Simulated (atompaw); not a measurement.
Run report: Cu, pseudopotential generation

- system: copper (Cu, Z = 29), core [Ne], reference valence 3s2 3p6 3d10 4s1 4p0, valence charge 19.
- method: PAW (atompaw) potential, PBE, scalar-relativistic, made with atompaw 4.2.0.5

### The program's output
```
 Completed calculations for Cu (AE)

 Exchange-correlation type: GGA, Perdew-Burke-Ernzerhof

 Radial integration grid is logarithmic
 r0 =   2.8831811E-04 h =   8.3612251E-03   n =      1500 rmax =   8.0000000E+01

 Scalar relativistic calculation

 AEatom converged in  38 iterations
   nz     =  29.00
   delta  =       7.356092834104E-17

 All Electron Orbital energies:
  n  l      occupancy      energy
  1  0      2.0000000E+00 -6.5054903E+02
  2  0      2.0000000E+00 -7.8090464E+01
  3  0      2.0000000E+00 -8.4306053E+00
  4  0      1.0000000E+00 -3.3883346E-01
  2  1      6.0000000E+00 -6.7396579E+01
  3  1      6.0000000E+00 -5.3024977E+00
  4  1      0.0000000E+00 -5.1232740E-02
  3  2      1.0000000E+01 -3.7034877E-01

 Total energy
   Total                    :    -3309.69835494030485

 ---
 Completed calculations for Cu (SC)

 Exchange-correlation type: GGA, Perdew-Burke-Ernzerhof

 Radial integration grid is logarithmic
 r0 =   2.8831811E-04 h =   8.3612251E-03   n =      1500 rmax =   8.0000000E+01

 Scalar relativistic calculation

 SCatom converged in   1 iterations
   nz     =  29.00
   delta  =       6.677647682876E-17

 Valence Electron Orbital energies:
  n  l      occupancy      energy
   3  0      2.0000000E+00 -8.4306053E+00
   4  0      1.0000000E+00 -3.3883346E-01
   3  1      6.0000000E+00 -5.3024977E+00
   4  1      0.0000000E+00 -5.1232740E-02
   3  2      1.0000000E+01 -3.7034877E-01

 Total energy
   Total                    :    -3309.69835494210020
   Valence                  :     -486.61144221567326

 PAW parameters:
       lmax =            3
         rc =    1.5072051654340812
        irc =         1025
   rc_shape =    1.4096677214696889
    rc_vloc =    1.0607806640300634
    rc_core =    1.1060801473847910
   Vloc: VPS match (norm-conservation) with l= 4;e=  -5.0000E-01
   Projector type: modified RKKJ projectors + Vanderbilt ortho.
   Sinc^2 compensation charge shape zeroed at   1.4097E+00

 Number of basis functions     7
 No.   n  nodes  l      Energy         Cp coeff         Occ
  1    3    2    0   -0.8430605E+01 -0.2446893E+00  0.2000000E+01
  2    4    3    0   -0.3388335E+00 -0.1048688E+02  0.1000000E+01
  3    3    1    1   -0.5302498E+01 -0.2691169E+00  0.6000000E+01
  4    4    2    1   -0.5123274E-01 -0.6765925E+02  0.0000000E+00
  5    3    0    2   -0.3703488E+00  0.8644511E+01  0.1000000E+02
  6  999    1    2    0.8000000E+00  0.1153020E+00  0.0000000E+00
  7  999    0    3    0.1000000E+00  0.6252663E+02  0.0000000E+00

 Eigenvalues of overlap operator (in the basis of projectors):
    1        2.87441860E-01
    2        7.10910729E-01
    3        9.06749726E-01
    4        1.99556777E+02
    5        2.15226265E+02
    6        1.47699960E+04
    7        7.24569864E+04

 Orbital leakage outside PAW augmentation regions
   orb  is_core?  %out_of_sphere
   1 0    T           0.00
   2 0    T           0.00
   3 0    F           1.08
   4 0    F          92.22
   2 1    T           0.00
   3 1    F           2.38
   4 1    F          98.62
   3 2    F          18.31

 Summary of PAW energies
   Total valence energy     :   -486.61150648534539
   Smooth energy            :      9.01691080326863
   One center               :   -495.62841728861400
   Smooth kinetic           :     90.86733172982193
   Vloc energy              :    -76.81884623484616
   Smooth exch-corr         :    -20.85273883645533
   One-center xc            :   -114.21449532394536
```

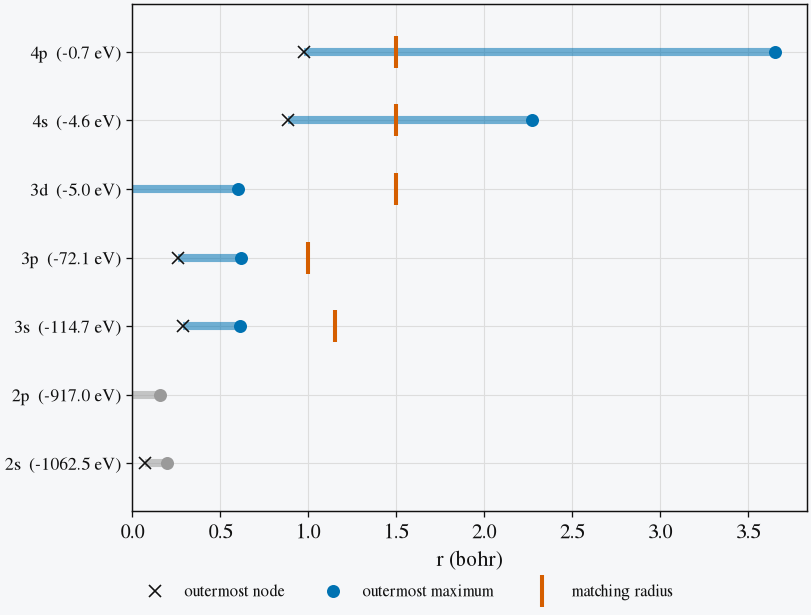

**Figure 1.** Outer shells of the all-electron reference atom: each bar runs from the outermost node (or the nucleus) to the outermost maximum of u(r); the tick is the radius chosen for the pseudo-wave. Shells without a tick have no pseudo-wave of their own. Levels, nodes and maxima are from ld1.x, scalar-relativistic.

- Radii against the shells: 3s: 1.15 bohr, outside the maximum; 3p: 1.00 bohr, outside the maximum; 3d: 1.50 bohr, outside the maximum; 4s: 1.50 bohr, between node and maximum; 4p: 1.50 bohr, between node and maximum.

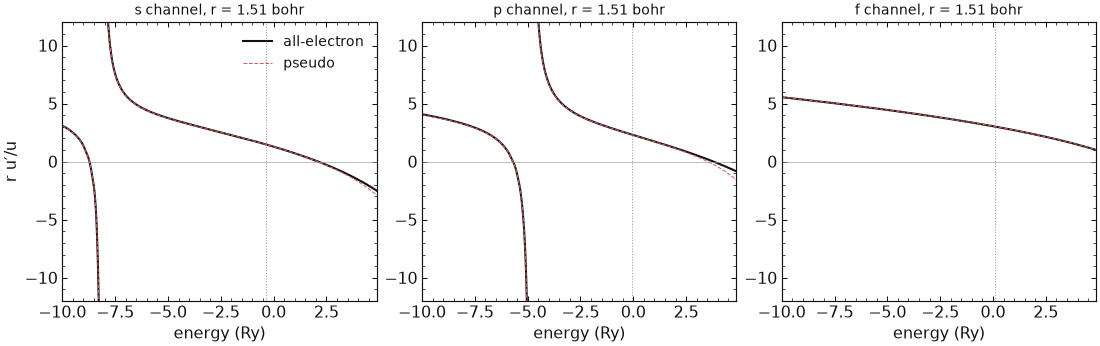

**Figure 2.** Logarithmic derivatives r u′/u at the test radius against energy, all-electron atom (solid) and pseudo-atom (dashed). Here u = r R(r). The dotted line marks the reference energy of the channel. Not drawn: d: not judged.

- Zeros of the logarithmic derivative: s: all-electron -8.7 and 2.1 Ry, pseudo -8.7 and 2.1 Ry; p: all-electron -5.7 and 3.8 Ry, pseudo -5.7 and 3.5 Ry; f: all-electron nowhere, pseudo nowhere.
- Poles, where the radial function vanishes at the test radius: s: all-electron at -8.1 Ry, pseudo at -8.1 Ry; p: all-electron at -4.8 Ry, pseudo at -4.8 Ry; f: all-electron at no energy in the range, pseudo at no energy in the range.

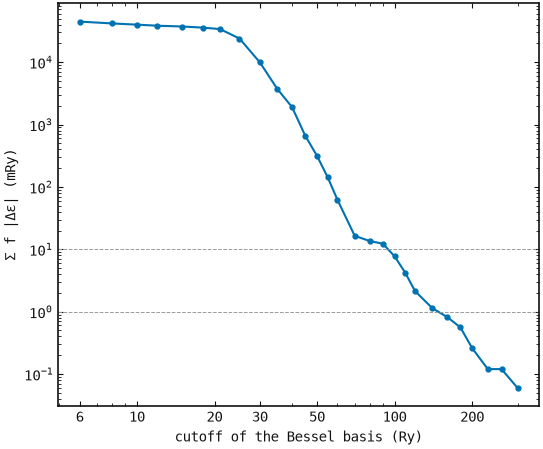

**Figure 3.** The pseudo-atom Hamiltonian at the reference potential is diagonalised in spherical Bessel functions (20 bohr box) up to the cutoff. Curve: occupation-weighted sum of the valence levels' distances from their values at 400 Ry.

- Cutoffs for 10 and 1 mRy in the occupation-weighted sum of levels: 100 Ry and 160 Ry, on the ladder of cutoffs that was run.
- Error at 200 Ry: about 0.26 mRy.

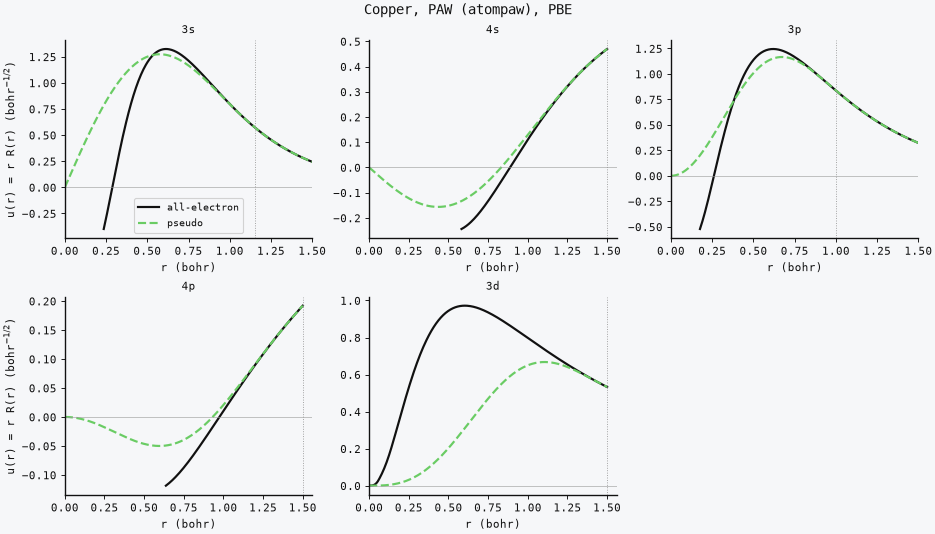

**Figure 4.** Pseudo-waves (dashed) against the all-electron radial functions (solid). Dotted lines mark the matching radii. The innermost oscillations of some all-electron curves aren't drawn. Pseudo-waves: 3s has no node; 4s has a node at about 0.8 bohr; 3p has no node; 4p has a node at about 0.9 bohr; 3d has no node. A node in 4s and 4p is allowed, since a lower shell of the same l is also in the valence.

### Input file
```
Cu 29
GGA-PBE scalarrelativistic loggrid 1500 logderivrange -10 5 376
4 4 3 0 0 0
4 0 1
4 1 0
0 0 0
c
c
v
v
c
v
v
v
3
1.50 1.40 1.06 1.10
n
n
y
0.8
n
y
0.1
n
modrrkj vanderbiltortho sinc
4 -0.5 vpsmatchnc
1.15
1.50
1.00
1.50
1.50
1.50
1.05
```

The lines that ask for output files, and the closing END, are left off the end of the input.

Command:
```bash
atompaw < Cu.input > Cu.log
```

### Key numbers

- outcome: generated
- cutoffs needed: 100 Ry and 160 Ry (the cutoffs, on a coarse ladder, from which the occupation-weighted sum of valence levels, in a spherical-Bessel basis at the reference potential, stays within 10 and 1 mRy of its value at 400 Ry); ghost states and empty shells don't enter this sum
- ghost test: no ghost state below the valence levels in the s, p, d, f channels (spherical-Bessel basis up to 400 Ry, 20 bohr box)
- lowest eigenvalue of the overlap operator S in a Bessel basis (separate test): 0.59 (p channel)
- overlap eigenvalues printed by atompaw (projector basis): 0.287, 0.711, 0.907, 200, 215, 1.48e+04, 7.25e+04
- share of each valence orbital outside the PAW sphere: 3s 1 %, 4s 92 %, 3p 2 %, 4p 99 %, 3d 18 %
- range over which the phases arctan(r u′/u) at the test radius agree within 0.05 rad (a looser test near the poles than one of phase shifts): s: over the whole range computed; p: up to about 2.6 Ry; f: over the whole range computed; d: not judged
- valence energy, all-electron and PAW: −486.6114 and −486.6115 Ry
- hardware: 1 CPU thread, shared host
- wall time: 5.3 s
